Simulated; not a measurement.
Geometry relaxation, with input and output: HgSe3

System: HgSe3 (P4/mbm, 8 atoms in the cell).
Method: DFT PBE, scalar-relativistic, plane waves, PAW, no spin polarisation.

The structure was made by a generator, so it may or may not be a known phase.

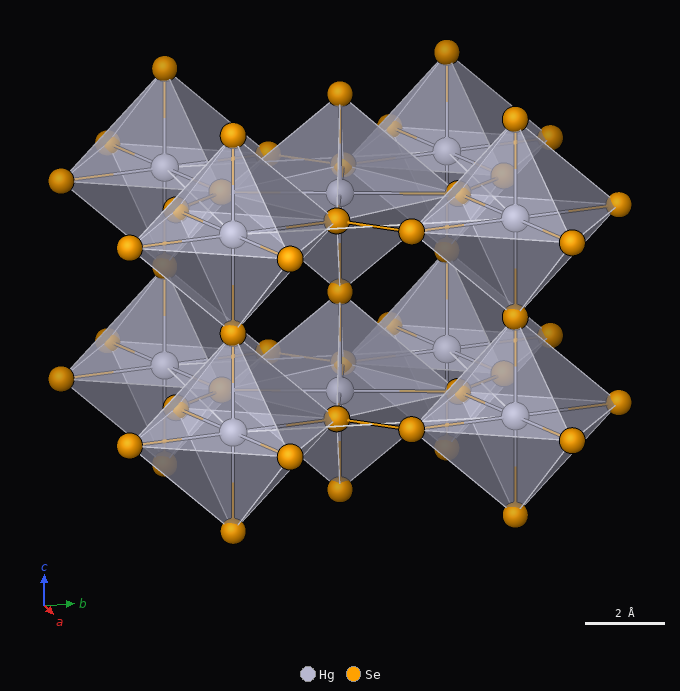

Fig. 1: The structure as given in the input (polyhedral view of the cell of the calculation, seen slightly off an axis; polyhedra are completed across the faces of the cell). An atom can appear more than once, as a periodic image.

Input:
```yaml
crystal:
  lattice:
    - [7.3975955564, 0.0, 0.0]
    - [0.0, 7.3975955564, 0.0]
    - [0.0, 0.0, 5.1903225907]
  atoms:
    - { symbol: Hg, position: [0.5, 0.5, 0.0] }
    - { symbol: Hg, position: [0.0, 0.0, 0.0] }
    - { symbol: Se, position: [0.8932002586, 0.3932002586, 0.0] }
    - { symbol: Se, position: [0.6067997414, 0.8932002586, 0.0] }
    - { symbol: Se, position: [0.5, 0.5, 0.5] }
    - { symbol: Se, position: [0.1067997414, 0.6067997414, 0.0] }
    - { symbol: Se, position: [0.3932002586, 0.1067997414, 0.0] }
    - { symbol: Se, position: [0.0, 0.0, 0.5] }
basis:
  ecutwfc: 420
kpoints:
  mp_grid: { grid: [6, 6, 8] }
hamiltonian:
  xc: pbe
scf:
  occupations: { method: gaussian, width: 0.1 }
output:
  forces: true
  stress: true
  eigenvalues: true
relax:
  adjacent_minimum: "off"
  f_tol: 0.01
  max_steps: 80
  cell: { stress_tol: 0.05 }
```

Hardware: 1 thread of Intel Xeon @ 2.50GHz (Skylake/Cascade Lake), 189 GiB of memory available, shared host.

Command:
```bash
dft run input.yaml --threads 1 --pin off --max-ram 2560MiB --backend cpu --events-out ev --progress --plain --runs-dir out
```

What the program printed:
```
Engine: dft, x86_64-unknown-linux-gnu
Pseudopotentials: kind: paw
Pseudopotential: Hg, paw, valence charge 20, recommended cutoff 420 eV (normal), Hg.paw
Pseudopotential: Se, paw, valence charge 16, recommended cutoff 420 eV (normal), Se.paw
Functional definition: PBE
  parameter kappa = 0.804
  parameter beta = 0.06672455060314922
  exchange = pbe_x(kappa = kappa, mu = beta*pi^2/3)
  correlation = pbe_c(beta = beta)
Crystal: 8 atoms, lattice volume = 284.037 Å³
Basis set: ecut = 420 eV, 5537 PW (Γ), exchange–correlation on 100×100×72 points (8 copies of the dense FFT grid, shifted against one another)
Bands: 82, of which v1, the nominal top of the filled ones, is band 68 counted from 1 (67 counted from 0)
Symmetry: 16 space group operations
Space group: P4/mbm (ITA 127), of the structure as read, at distance tolerance 6.6e-5 Å
k-points: 50 of 288
Non-local potential: Hg, projectors of the file, l = 0: 3, l = 1: 2, l = 2: 2, l = 3: 1
Non-local potential: Se, projectors of the file, l = 0: 2, l = 1: 2, l = 2: 3, l = 3: 1
PAW form: soft (Blöchl's): semilocal exchange-correlation on the pseudo side does not see the compensation charge
PAW one-centre angular grid: Hg, 590 points (default); XC on 64 Gauss nodes
PAW one-centre angular grid: Se, 590 points (default); XC on 64 Gauss nodes
Initial density: superposition of atomic densities (neutral atoms: chi_scale 0, normalization atom), corrected by the library's trained network
Initial wavefunctions: pseudopotential atomic-orbital guess
Functional: x = pbe(κ = 0.804, μ = 0.2195149727645171), c = pbe(β = 0.06672455060314922)
SCF iter   1: F=—  HF=-60438.340833 eV  |F-HF|=—  |Δ(HF+E_count)|=         —  Δρ=9.65e-3  dr2=8.57e-1  ethr=1.77e-3  ⟨swp⟩=6.0  Hψ=14829  notcnv=0  defer=74
preconditioner: auto → LDOS  [metal: Δε(μ)=0.011 eV  Ē_g=10.135 eV  σ=0.100 eV  W_gap=0.06  n_scr=66 (ndim 8)  ℏωp=17.1 eV  f_vac=0.254  D(μ)=11.31/eV (n_scr^D=80)  β→1.0]
SCF iter   2: F=—  HF=-60438.273685 eV  |F-HF|=—  |Δ(HF+E_count)|=   6.71e-2  Δρ=2.89e-3  dr2=6.17e-2  ethr=6.30e-4  ⟨swp⟩=2.0  Hψ=4971  notcnv=0  defer=291
SCF iter   3: F=—  HF=-60438.268773 eV  |F-HF|=—  |Δ(HF+E_count)|=   4.91e-3  Δρ=1.63e-3  dr2=8.38e-3  ethr=4.53e-5  ⟨swp⟩=2.0  Hψ=5596  notcnv=0  defer=291
SCF iter   4: F=—  HF=-60438.266661 eV  |F-HF|=—  |Δ(HF+E_count)|=   2.11e-3  Δρ=2.49e-4  dr2=3.84e-4  ethr=6.16e-6  ⟨swp⟩=2.0  Hψ=5301  notcnv=0  defer=291
SCF iter   5: F=—  HF=-60438.266611 eV  |F-HF|=—  |Δ(HF+E_count)|=   5.03e-5  Δρ=6.06e-5  dr2=9.97e-6  ethr=2.82e-7  ⟨swp⟩=2.0  Hψ=5378  notcnv=0  defer=291
SCF iter   6: F=—  HF=-60438.266307 eV  |F-HF|=—  |Δ(HF+E_count)|=   3.04e-4  Δρ=1.58e-5  dr2=7.86e-7  ethr=7.33e-9  ⟨swp⟩=2.0  Hψ=6719  notcnv=0  defer=291
SCF iter   7: F=—  HF=-60438.266307 eV  |F-HF|=—  |Δ(HF+E_count)|=   8.99e-7  Δρ=5.50e-6  dr2=2.38e-7  ethr=7.35e-11  ⟨swp⟩=10.3  Hψ=19233  notcnv=0
SCF iter   8: F=-60438.266307 eV  HF=-60438.266307 eV  |F-HF|=5.63e-9  |Δ(HF+E_count)|=   1.31e-8  Δρ=1.27e-6  dr2=2.85e-9  ethr=7.35e-11  ⟨swp⟩=4.0  Hψ=13279  notcnv=0
SCF 1 converged in 8 iterations: F = -60438.266307 eV  dr2 = 2.85e-9
  greatest PAW one-centre occupation: 1.000 electrons in one spin orbital (limit 2), on the Hg atom at site 1 (counted from 0), in its partial waves of l = 0
relax step   1: F+E_penalty+E_count = -60438.26630745 eV  Δ(F+E_penalty+E_count) = +0.000e0 eV  max|allowed force component| = 2.292e-3 eV/Å  Δτ_max = 0.0000 Å  P = +0.006 GPa  Ω = 284.037 Å³  (8 SCF iters, dr2 threshold 1.00e-7 eV, accepted)
Initial density: handed on by an earlier stage of this run
Initial wavefunctions: pseudopotential atomic-orbital guess (no wavefunctions were taken with the density)
iter 1 solved again at ethr=2.61e-7 eV; its pass at ethr=3.10e-3 eV (dr2=3.55e-4 eV) is discarded
SCF iter   1: F=—  HF=-60438.266611 eV  |F-HF|=—  |Δ(HF+E_count)|=         —  Δρ=1.44e-6  dr2=4.40e-9  ethr=2.61e-7  ⟨swp⟩=3.0  Hψ=24843  notcnv=0
eigensolver tolerance schedule: the retry pair's looser diagonalisation over-reported the residual by 80736.35 of it (diagonalisation noise at an unbounded share of the residual, at the tolerance the schedule requests for it); recorded, not acted on — ethr = c·dr2/N_el stays at c = 1.0e-1
preconditioner: auto → LDOS  [metal: Δε(μ)=0.003 eV  Ē_g=10.143 eV  σ=0.100 eV  W_gap=0.02  n_scr=66 (ndim 8)  ℏωp=17.1 eV  f_vac=0.252  D(μ)=12.22/eV (n_scr^D=104)  β→1.0]
SCF iter   2: F=—  HF=-60438.266307 eV  |F-HF|=—  |Δ(HF+E_count)|=   3.03e-4  Δρ=8.68e-7  dr2=3.04e-9  ethr=3.23e-12  ⟨swp⟩=3.5  Hψ=11020  notcnv=0
SCF iter   3: F=—  HF=-60438.266307 eV  |F-HF|=—  |Δ(HF+E_count)|=   1.96e-9  Δρ=3.15e-7  dr2=3.90e-10  ethr=2.23e-12  ⟨swp⟩=2.2  Hψ=4953  notcnv=0
SCF iter   4: F=—  HF=-60438.266307 eV  |F-HF|=—  |Δ(HF+E_count)|=  3.71e-10  Δρ=1.47e-7  dr2=1.18e-10  ethr=1.00e-12  ⟨swp⟩=2.1  Hψ=4649  notcnv=0
SCF iter   5: F=-60438.266307 eV  HF=-60438.266307 eV  |F-HF|=7.28e-12  |Δ(HF+E_count)|=  4.37e-11  Δρ=3.72e-8  dr2=3.02e-12  ethr=1.00e-12  ⟨swp⟩=5.6  Hψ=15925  notcnv=0
SCF 2 converged in 5 iterations: F = -60438.266307 eV  dr2 = 3.02e-12
relax step   2: F+E_penalty+E_count = -60438.26630746 eV  Δ(F+E_penalty+E_count) = -9.022e-10 eV  max|allowed force component| = 2.295e-3 eV/Å  Δτ_max = 0.0000 Å  P = +0.006 GPa  Ω = 284.037 Å³  stress off target by 8.67e-3 GPa  SCF on the basis re-selected at this cell (its energy is not comparable with the rows above)  (5 SCF iters)
```

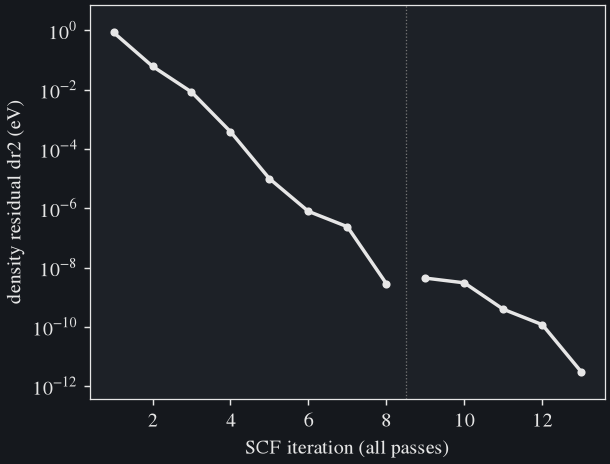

Fig. 2: Convergence of the self-consistent field: density residual dr2 against the SCF iteration. The dotted lines part the SCF passes of the relaxation: geometry steps, rejected trials and re-solves on a re-selected basis. The passes take 8 and 5 iterations.

```
basis re-selected at this cell: Δ(F+E_penalty+E_count) = -9.022e-10 eV, ΔP = -0.000 GPa vs the last step (what re-selecting the basis moved, of the pressure what is left beyond the Pulay correction that the steps carried, after the strain that the cell walked since its last selection, with what the two solves' SCF thresholds leave and, on support functions, any second-order correction that the steps lacked; it is no measure of the basis error at this ecutwfc). This SCF's stress stands 8.67e-3 GPa from its target on what of the cell is left free (relax.cell.stress_tol is 5.00e-2 GPa) and its largest allowed force component is 2.30e-3 eV/Å (relax.f_tol is 1.00e-2 eV/Å): within both
SCF converged after 5 iterations
Free energy (F): -60438.266307 eV
Harris-Foulkes:  -60438.266307 eV  (|F-HF|=7.28e-12)
Internal energy: -60438.205227 eV  (E = F + TS)
E sigma→0 (E₀):  -60438.235767 eV
Entropy (-TS):   -0.061081 eV (-7.635 meV/atom)
Fermi energy:    4.649084 eV
--- Per-component energies (eV) ---
  E_band       = -3788.488969
  E_kinetic    = 1905.059209
  E_local      = -25433.037977  (includes V_loc(G=0)·N_el)
  E_nonlocal   = -3423.065881
  E_hartree    = 11919.811221
  E_xc         = -1057.019104
  E_vxc        = -1101.101150  (∫ρ·V_xc dr)
  E_paw        = -31360.163156  (= ΣΔE_a)
  E_vpaw       = 424.035832  (= ΣTr[D̂ρ^β])
  E_aug_tail   = -0.001649  (compensation charges beyond the density's cutoff)
  E_ewald      = -12989.787891
  E_smearing   = -0.061081  (= −TS)
  E_closure    = 0.000000  (closes the sum)
  Σ components = -60438.266307   (vs F -60438.266307, Δ=0.00e0)
--- Forces (eV/Å), atoms counted from 1 ---
  atom   1  Hg     0.00000000    -0.00000000     0.00000000
  atom   2  Hg     0.00000000    -0.00000000     0.00000000
  atom   3  Se    -0.00229548    -0.00229548     0.00000000
  atom   4  Se     0.00229548    -0.00229548    -0.00000000
  atom   5  Se    -0.00000000     0.00000000     0.00000000
  atom   6  Se     0.00229548     0.00229548    -0.00000000
  atom   7  Se    -0.00229548     0.00229548     0.00000000
  atom   8  Se    -0.00000000     0.00000000     0.00000000
  max |Σ_I F_I| component: 1.73e-17 eV/Å
--- Stress (GPa, compression-positive) ---
        0.008674      -0.000000       0.000000
       -0.000000       0.008674       0.000000
        0.000000       0.000000      -0.000313
  P = ⅓ Tr σ = 0.0057 GPa (0.057 kbar)
--- Band table (eV; the first three rows and the last of 50) ---
  k-point 0: bands = ["-109.8627", "-109.8627", "-58.3782", "-58.3782", "-58.2908", "-58.2908", "-58.2908", "-58.2908", "-43.5782", "-43.5782", "-43.4903", "-43.4903", "-43.4654", "-43.4654", "-43.4460", "-43.4460", "-43.4398", "-43.4398", "-43.4212", "-43.4212", "-43.3418", "-43.3418", "-43.3416", "-43.3416", "-43.3374", "-43.3374", "-43.3361", "-43.3361", "-42.3605", "-42.3605", "-42.3038", "-42.3038", "-42.3038", "-42.3038", "-42.1543", "-42.1543", "-42.1540", "-42.1540", "-10.0164", "-9.8684", "-7.5346", "-7.5271", "-6.5012", "-6.5012", "-2.0509", "-1.9613", "-1.8028", "-1.8028", "-1.7789", "-1.7789", "-1.7357", "-1.6968", "-1.6547", "-1.6350", "0.2371", "0.9900", "0.9900", "1.0377", "1.2734", "1.3316", "2.0110", "2.1738", "2.7962", "3.6526", "3.6526", "4.1204", "4.1204", "4.2790", "4.5508", "4.5508", "4.9853", "7.2495", "7.2495", "7.3725", "9.2552", "9.8240", "10.3714", "10.3714", "11.1445", "12.0571", "12.0571", "12.5371"]
  k-point 1: bands = ["-109.8627", "-109.8627", "-58.3783", "-58.3783", "-58.2908", "-58.2908", "-58.2908", "-58.2908", "-43.5782", "-43.5782", "-43.4903", "-43.4903", "-43.4654", "-43.4654", "-43.4460", "-43.4460", "-43.4398", "-43.4398", "-43.4212", "-43.4212", "-43.3418", "-43.3418", "-43.3416", "-43.3416", "-43.3374", "-43.3374", "-43.3361", "-43.3361", "-42.3604", "-42.3604", "-42.3038", "-42.3038", "-42.3038", "-42.3038", "-42.1543", "-42.1543", "-42.1540", "-42.1540", "-10.0130", "-9.8671", "-7.4734", "-7.4707", "-6.4988", "-6.4988", "-2.0503", "-1.9610", "-1.8337", "-1.8188", "-1.8188", "-1.8096", "-1.7935", "-1.7935", "-1.6545", "-1.6348", "-0.2642", "0.4018", "1.0164", "1.0164", "1.0403", "1.5490", "2.1334", "2.7236", "3.1810", "3.6241", "3.6241", "4.1410", "4.1410", "4.6409", "4.6409", "4.8518", "4.9892", "7.2177", "7.2177", "7.4711", "9.4621", "9.9760", "10.1861", "10.1861", "11.2225", "11.8432", "11.8432", "12.4889"]
  k-point 2: bands = ["-109.8627", "-109.8627", "-58.3783", "-58.3783", "-58.2908", "-58.2908", "-58.2908", "-58.2908", "-43.5782", "-43.5782", "-43.4903", "-43.4903", "-43.4654", "-43.4654", "-43.4460", "-43.4460", "-43.4398", "-43.4398", "-43.4212", "-43.4212", "-43.3418", "-43.3418", "-43.3416", "-43.3416", "-43.3374", "-43.3374", "-43.3361", "-43.3361", "-42.3602", "-42.3602", "-42.3038", "-42.3038", "-42.3038", "-42.3038", "-42.1543", "-42.1543", "-42.1540", "-42.1540", "-10.0049", "-9.8641", "-7.3223", "-7.3121", "-6.4930", "-6.4930", "-2.1935", "-2.1849", "-2.0487", "-1.9602", "-1.8568", "-1.8568", "-1.8279", "-1.8279", "-1.6540", "-1.6344", "-0.8169", "-0.3408", "1.0466", "1.0798", "1.0798", "1.7203", "2.0393", "2.6431", "3.5552", "3.5552", "4.1961", "4.1961", "4.5742", "4.8755", "4.8755", "4.9986", "6.2373", "7.1230", "7.1230", "7.8746", "9.7900", "9.7900", "10.0154", "10.3127", "11.4497", "11.5658", "11.5658", "12.0294"]
  k-point 49: bands = ["-109.8627", "-109.8627", "-58.3783", "-58.3783", "-58.2908", "-58.2908", "-58.2908", "-58.2908", "-43.5782", "-43.5782", "-43.4903", "-43.4903", "-43.4654", "-43.4654", "-43.4460", "-43.4460", "-43.4398", "-43.4398", "-43.4212", "-43.4212", "-43.3418", "-43.3418", "-43.3416", "-43.3416", "-43.3374", "-43.3374", "-43.3361", "-43.3361", "-42.3598", "-42.3598", "-42.3038", "-42.3038", "-42.3038", "-42.3038", "-42.1543", "-42.1543", "-42.1540", "-42.1540", "-9.8968", "-9.8968", "-7.0544", "-7.0544", "-6.6315", "-6.6315", "-2.8882", "-2.8882", "-1.9277", "-1.9277", "-1.9119", "-1.9119", "-1.8706", "-1.8706", "-1.6624", "-1.6624", "-0.1693", "-0.1693", "0.2851", "0.2851", "1.7391", "1.7391", "3.2074", "3.2074", "3.2182", "3.2182", "4.2038", "4.2038", "4.3742", "4.3742", "4.3919", "4.3919", "7.7103", "7.7103", "8.8484", "8.8484", "9.3163", "9.3163", "10.2852", "10.2852", "11.7022", "11.7022", "12.0351", "12.0351"]
--- Relaxed structure (1 steps of the walk, 1 accepted, 1 SCFs on fresh bases) ---
  F+E_penalty+E_count = -60438.26630746 eV   max|allowed force component| = 2.295e-3 eV/Å   (the final SCF, on the basis selected at the relaxed cell)
  cell:  # Å, volume = 284.0374 Å³
    - [7.3975955564, 0.0, 0.0]
    - [0.0, 7.3975955564, 0.0]
    - [0.0, 0.0, 5.1903225907]
  atoms:
    - { symbol: Hg, position: [0.5, 0.5, 0.0] }
    - { symbol: Hg, position: [0.0, 0.0, 0.0] }
    - { symbol: Se, position: [0.8932002586, 0.3932002586, 0.0] }
    - { symbol: Se, position: [0.6067997414, 0.8932002586, 0.0] }
    - { symbol: Se, position: [0.5, 0.5, 0.5000000000000001] }
    - { symbol: Se, position: [0.10679974140000001, 0.6067997414, 0.0] }
    - { symbol: Se, position: [0.3932002586, 0.10679974140000001, 0.0] }
    - { symbol: Se, position: [0.0, 0.0, 0.5000000000000001] }
```

Trajectory as extended XYZ (Å, eV, eV/Å), 2 frames, from step=1 to step=2:
```
8
Lattice="7.3976 0.0000 0.0000 0.0000 7.3976 0.0000 0.0000 0.0000 5.1903" Properties=species:S:1:pos:R:3:forces:R:3 step=1 energy=-60438.26631 pressure_GPa=0.01
Hg    3.6988    3.6988    0.0000    0.0000   0.0000   0.0000
Hg    0.0000    0.0000    0.0000    0.0000   0.0000   0.0000
Se    6.6075    2.9087    0.0000   -0.0023  -0.0023   0.0000
Se    4.4889    6.6075    0.0000    0.0023  -0.0023   0.0000
Se    3.6988    3.6988    2.5952    0.0000   0.0000   0.0000
Se    0.7901    4.4889    0.0000    0.0023   0.0023   0.0000
Se    2.9087    0.7901    0.0000   -0.0023   0.0023   0.0000
Se    0.0000    0.0000    2.5952    0.0000   0.0000   0.0000
8
Lattice="7.3976 0.0000 0.0000 0.0000 7.3976 0.0000 0.0000 0.0000 5.1903" Properties=species:S:1:pos:R:3:forces:R:3 step=2 energy=-60438.26631 pressure_GPa=0.01
Hg    3.6988    3.6988    0.0000    0.0000   0.0000   0.0000
Hg    0.0000    0.0000    0.0000    0.0000   0.0000   0.0000
Se    6.6075    2.9087    0.0000   -0.0023  -0.0023   0.0000
Se    4.4889    6.6075    0.0000    0.0023  -0.0023   0.0000
Se    3.6988    3.6988    2.5952    0.0000   0.0000   0.0000
Se    0.7901    4.4889    0.0000    0.0023   0.0023   0.0000
Se    2.9087    0.7901    0.0000   -0.0023   0.0023   0.0000
Se    0.0000    0.0000    2.5952    0.0000   0.0000   0.0000
```

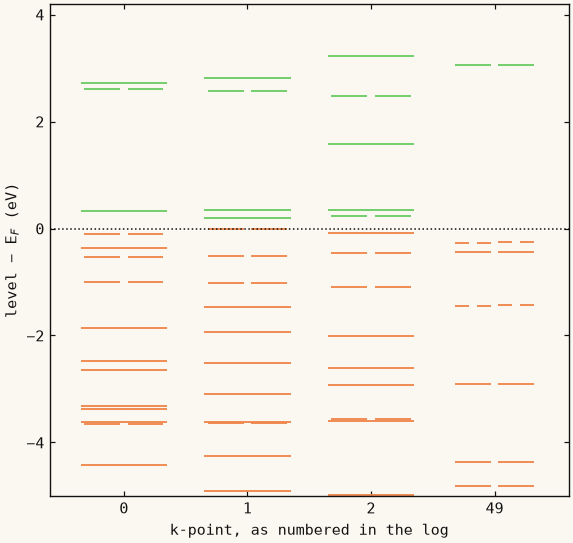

Fig. 3: Kohn–Sham levels near the Fermi level (dotted) at the few k-points that the log prints; levels within 0.02 eV of each other stand side by side. The system is metallic on the full mesh.

Key numbers:

```csv
quantity,value
outcome,converged
space group (tolerance 0.01 Å),P4/mbm (127)
electrons treated,136
free energy,−60438.2663 eV
Fermi energy,4.649 eV
gap on the k-point mesh,none (metallic)
pressure,0.01 GPa
final volume,284.04 Å³
largest force (length of the vector) at the end,0.003 eV/Å
final cell,"a = 7.398 Å, b = 7.398 Å, c = 5.190 Å, α = 90.00°, β = 90.00°, γ = 90.00°"
wall time,4.3 min
peak memory,1.1 GiB
```

Spin–orbit coupling is left out, which matters for Hg.
